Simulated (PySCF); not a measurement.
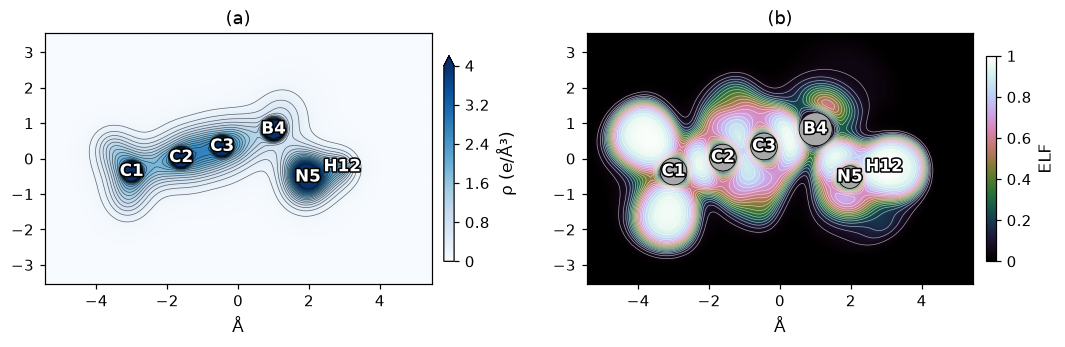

Figure 1: C3H7BBrN. (a) total electron density; (b) ELF on the plane of atoms C3, B4 and N5. Grey discs cover the atomic cores in the ELF map.

Geometry: GFN2-xTB.

All numbers below come from CAM-B3LYP/def2-SVPD, SCF density, gas phase (PySCF).

```yaml
atoms:
  - { symbol: C, position_ang: [2.7344, -0.6415, 0.0458] }
  - { symbol: C, position_ang: [1.3827, -0.1533, -0.1282] }
  - { symbol: C, position_ang: [0.2546, 0.2372, -0.2810] }
  - { symbol: B, position_ang: [-1.1503, 0.8348, -0.4568] }
  - { symbol: N, position_ang: [-2.2241, -0.2194, 0.2440] }
  - { symbol: Br, position_ang: [-1.4251, 2.4945, 0.6633] }
  - { symbol: H, position_ang: [3.3673, -0.2729, -0.7615] }
  - { symbol: H, position_ang: [3.1386, -0.2937, 0.9968] }
  - { symbol: H, position_ang: [2.7472, -1.7322, 0.0341] }
  - { symbol: H, position_ang: [-1.5070, 1.0159, -1.5748] }
  - { symbol: H, position_ang: [-2.2262, -1.1138, -0.2402] }
  - { symbol: H, position_ang: [-3.1543, 0.1961, 0.2263] }
  - { symbol: H, position_ang: [-1.9421, -0.3513, 1.2146] }
```

Question: Describe what can be read from this map.

Answer:
- The plane passes through C, B, N and H nuclei.
- C–C (1.20 Å): the density is about 2.7 e/Å³ at the midpoint; the ELF peaks at about 0.85 between the atoms: a short, multiple covalent bond.
- C–B (1.54 Å): the density is about 1.4 e/Å³ at the midpoint; the ELF peaks at about 1 between the atoms; localised, covalent bonding.
- B–N (1.66 Å): ρ at the midpoint is about 1.1 e/Å³; the ELF peaks at about 0.95 between the atoms; a shared but strongly polarised pair.
- N–H (1.02 Å): the density is about 2.9 e/Å³ at the midpoint; the ELF climbs to about 1 towards the hydrogen, as it does in any bond to H (a covalent bond by its length).

The TDDFT CAM-B3LYP/def2-SVPD run behind this (13 atoms in its input) needed 77 s on one thread of Arm Neoverse N1, with a peak memory of 0.9 GiB. The host was shared with other jobs.
